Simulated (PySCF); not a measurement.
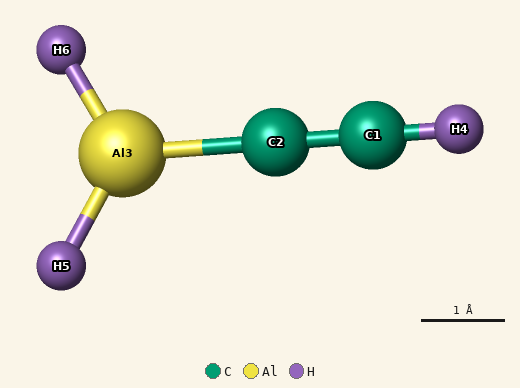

**Figure 1.** The input geometry (ball-and-stick view, seen at a tilt; atoms are numbered from 1 in the order of the input). Sticks mark near contacts. Bond lengths as drawn: Al–C 1.91 Å, Al–H 1.58 Å, C–C 1.21 Å and C–H 1.07 Å.

C$_{2}$H$_{3}$Al: single-point calculation

System: C$_{2}$H$_{3}$Al, SMILES C#[C][AlH2].
Method: KT3/LANL08, RKS, core potentials lanl08 (PySCF 2.14.0).

The geometry comes from this level: PBE0-D4/def2-TZVP.

### Log
```
converged SCF energy = -81.2283301891704
total energy: -81.22833019 hartree
```

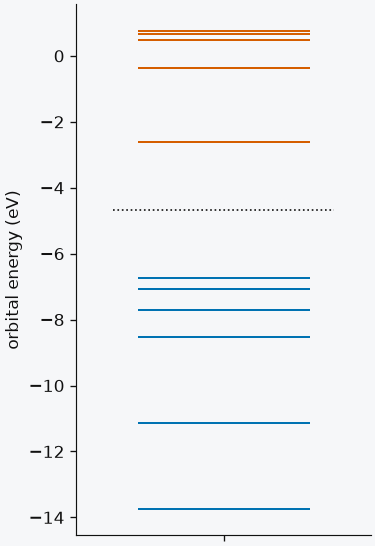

**Figure 2.** Orbital energies near the frontier; the dotted line parts filled from empty levels, and levels within 0.02 eV of each other stand side by side. Highest filled −6.73 eV, lowest empty −2.63 eV, 4.10 eV apart.

This output came from the following input.

### Input (job.py)
```python
from pyscf import gto, dft

system = gto.Mole()
system.atom = '''
C     -0.792800    -1.637600    -0.298100
C     -0.266100    -0.564200    -0.106200
Al     0.564800     1.124200     0.195000
H     -1.257000    -2.583100    -0.467400
H      1.356700     1.804700    -0.990500
H      0.436600     1.792000     1.621000
'''
system.verbose = 3
system.basis = {'default': 'lanl08', 'C': '6-311g**', 'H': '6-311g**'}
system.spin = 0
system.charge = 0
system.ecp = {'Al': 'lanl08'}
system.max_memory = 1860
system.build()

mf = dft.RKS(system, xc='kt3')
mf.kernel()

e_tot = mf.e_tot
print(f'total energy: {e_tot:.8f} hartree')
```

Run as:
```bash
OMP_NUM_THREADS=1 python job.py
```

### Results in brief

- outcome: converged
- total energy: −81.228330 hartree
- basis functions: 66
- HOMO: −6.73 eV
- LUMO: −2.63 eV
- dipole moment: 0.58 D
- hardware: 1 thread of Intel Xeon @ 2.50GHz (Skylake/Cascade Lake), 189 GiB of memory available, shared host
- wall time: 8.1 s
- peak memory: 0.31 GiB
